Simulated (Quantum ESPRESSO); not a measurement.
**Sr$_{2}$TiC$_{2}$: 7 runs along one coordinate**

System: Sr$_{2}$TiC$_{2}$ (I4/mmm, 5 atoms in the cell).
Method: Kohn-Sham DFT of a periodic cell, PBE with D3M, GBRV 1.5 LDA, no spin polarisation (Quantum ESPRESSO 7.5).

The 7 runs differ only in the geometry, by an even scaling of the cell at fixed fractional positions. The structure was made by swapping elements on the sites of another compound; it need not be a known phase.

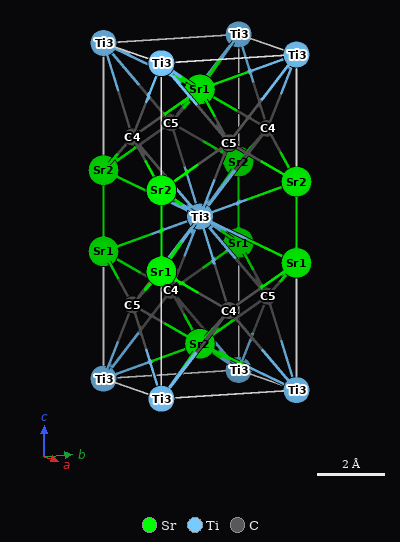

Figure 1. The structure of run 4 (ball-and-stick view of the cell 2 times as large as that of the calculation, set on its symmetry axes, seen slightly off an axis; atoms are numbered from 1 in the order of the input). An atom can appear more than once, as a periodic image.

### Input of run 4
```
&CONTROL
  calculation = 'scf'
  prefix = 'pwscf'
  outdir = './tmp'
  pseudo_dir = './pseudo'
  tprnfor = .true.
  tstress = .true.
  disk_io = 'nowf'
/
&SYSTEM
  ibrav = 0
  nat = 5
  ntyp = 3
  ecutwfc = 45
  ecutrho = 360
  nbnd = 28
  input_dft = 'pbe'
  occupations = 'smearing'
  smearing = 'mv'
  degauss = 0.00734986
  vdw_corr = 'grimme-d3'
  dftd3_version = 5
/
&ELECTRONS
  conv_thr = 1d-09
  electron_maxstep = 120
  mixing_beta = 0.5
/
ATOMIC_SPECIES
Sr    87.6200 sr_lda_v1.uspp.F.UPF
Ti    47.8670 ti_lda_v1.4.uspp.F.UPF
C     12.0110 c_lda_v1.2.uspp.F.UPF
CELL_PARAMETERS angstrom
  -2.1984371600    2.1984371600    5.0767521400
   2.1984371600   -2.1984371600    5.0767521400
   2.1984371600    2.1984371600   -5.0767521400
ATOMIC_POSITIONS crystal
Sr     0.3790000100    0.3790000100    0.0000000000
Sr     0.6209999900    0.6209999900    0.0000000000
Ti     0.0000000000    0.0000000000    0.0000000000
C      0.7500000000    0.2500000000    0.5000000000
C      0.2500000000    0.7500000000    0.5000000000
K_POINTS automatic
6 6 6 0 0 0
```

Command:
```bash
OMP_NUM_THREADS=1 pw.x -in pw.in > pw.out
```

Lattice vectors (Å) and fractional positions of run 4:
```
  -2.198437    2.198437    5.076752
   2.198437   -2.198437    5.076752
   2.198437    2.198437   -5.076752
Sr  0.379000  0.379000 -0.000000
Sr  0.621000  0.621000  0.000000
Ti  0.000000  0.000000  0.000000
C   0.750000  0.250000  0.500000
C   0.250000  0.750000  0.500000
```

Run 2 differs from it as follows:
```diff
-  -2.1984371600    2.1984371600    5.0767521400
-   2.1984371600   -2.1984371600    5.0767521400
-   2.1984371600    2.1984371600   -5.0767521400
+  -2.1687249075    2.1687249075    5.0081389704
+   2.1687249075   -2.1687249075    5.0081389704
+   2.1687249075    2.1687249075   -5.0081389704
```

### Results, with one run withheld

```csv
run,volume per atom (Å³),"free energy per atom, from the lowest run given (meV)",pressure (GPa)
1,18.452,0.00,−9.42
2,18.844,?,?
3,19.237,49.12,−10.67
4,19.629,75.82,−11.19
5,20.022,103.71,−11.65
6,20.414,132.66,−12.06
7,20.807,162.53,−12.40
```

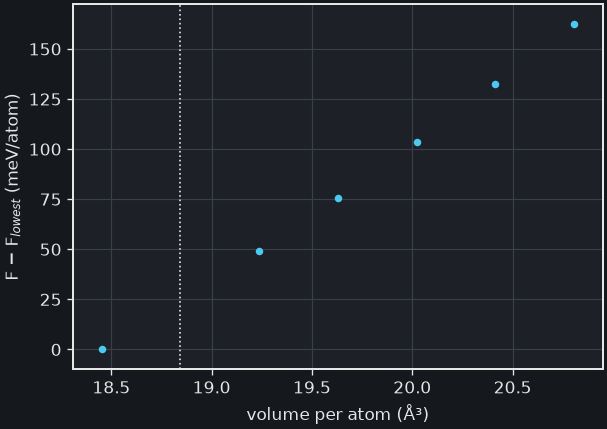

Figure 2. Free energy per atom of the runs given; the dotted line marks run 2.

What should run 2 give?

A cubic polynomial in V^(−2/3) (the Birch–Murnaghan form), fitted to the 6 runs given, misses them by at most 0.03 meV per atom. With x = V^(−2/3) − 0.13694 Å⁻², it reads F = 83.119 − 15223 x + 3.1358e+05 x² − 30128 x³ (meV per atom). At run 2 it gives 23.75 meV per atom, and the run itself gives 23.79. The slope of the fit gives a pressure −dF/dV of −10.04 GPa there, and the run prints −10.08 GPa. The fit has no minimum inside this range.

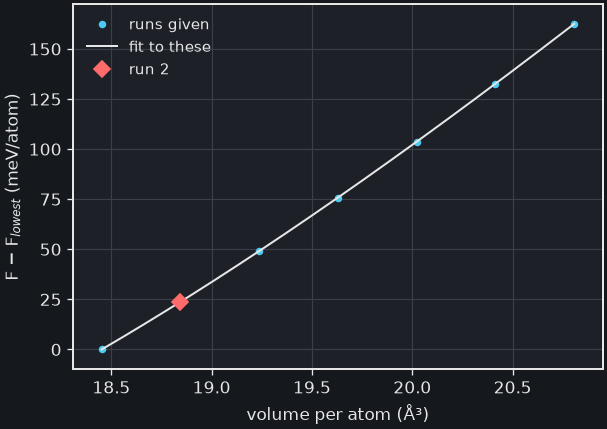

Figure 3. The fit and the withheld run.

### Some lines of the output (run 2)
```
[...]
     total energy              =    -283.06799133 Ry
     total energy              =    -283.07262992 Ry
     total energy              =    -283.07288984 Ry
     total energy              =    -283.07313381 Ry
     total energy              =    -283.07315407 Ry
     total energy              =    -283.07315645 Ry
     total energy              =    -283.07315723 Ry
     total energy              =    -283.07315728 Ry
     total energy              =    -283.07315729 Ry
     the Fermi energy is     9.4341 ev
!    total energy              =    -283.07315729 Ry
     The total energy is F=E-TS. E is the sum of the following terms:
     Computing stress (Cartesian axis) and pressure
          total   stress  (Ry/bohr**3)                   (kbar)     P=     -100.80
```

Notes: Further notes kept with the run: potentials made for another functional. Notes on the run: negative rho. Points of doubt noted for this run: coarse mesh; potentials made for another functional.

Cost: 7 timed runs behind this (inputs of 5 atoms) needed 1.8 to 2.1 min of wall time each (median 1.9 min), on one thread of AMD EPYC 7R43 (Zen 3). The hosts were shared, so the times are rough.
